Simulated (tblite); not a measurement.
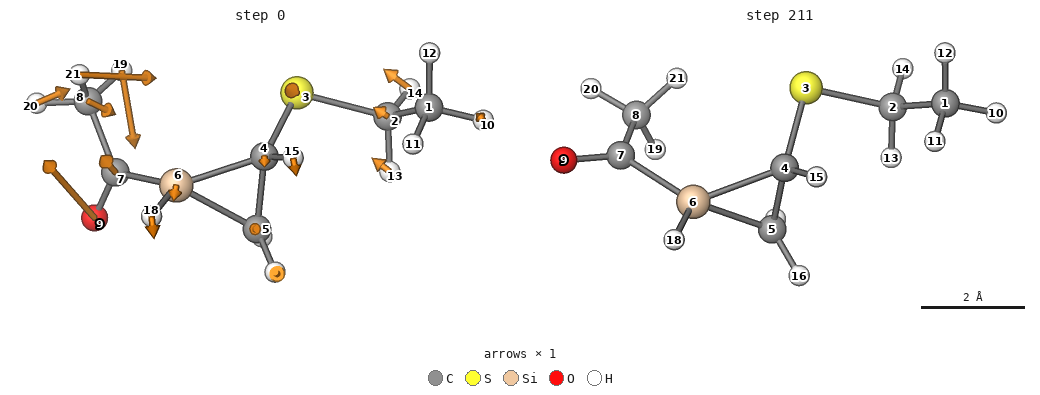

The structure of C₆H₁₂OSSi before (left) and after (right) a relaxation, at one scale. The orange arrows give the displacements, at their true length.

Style: ball-and-stick. Shown at a tilt.

Level of theory: tblite 0.8.0, GFN2-xTB geometry optimisation, gas phase. 

What changed between the two?

Answer. The atom that moves furthest after the best rigid fit is the O atom (2.36 Å). Largest moves by element: O 2.36 Å, H 1.93 Å, C 0.76 Å, S 0.51 Å, Si 0.35 Å. Near-neighbour distances that change, for instance: C–Si 1.811 → 1.905 Å, C–H 1.135 → 1.082 Å, H–Si 1.492 → 1.451 Å, C–O 1.238 → 1.211 Å. Bond angles that change, for instance: C–Si–H 110.6° → 118.8°, S–C–H 112.8° → 104.8°, C–Si–C 112.5° → 120.3°. Among other motions, torsion angles change about C–Si by about 95°, C–C by about 20°. Over 211 geometry steps the energy falls by 21.6 kcal/mol.

Run time: the GFN2-xTB geometry optimisation behind this (21 atoms in its input) took 2.2 s of wall time on one thread of Arm Neoverse V1, with a peak memory of 0.18 GiB. The host was shared with other jobs.
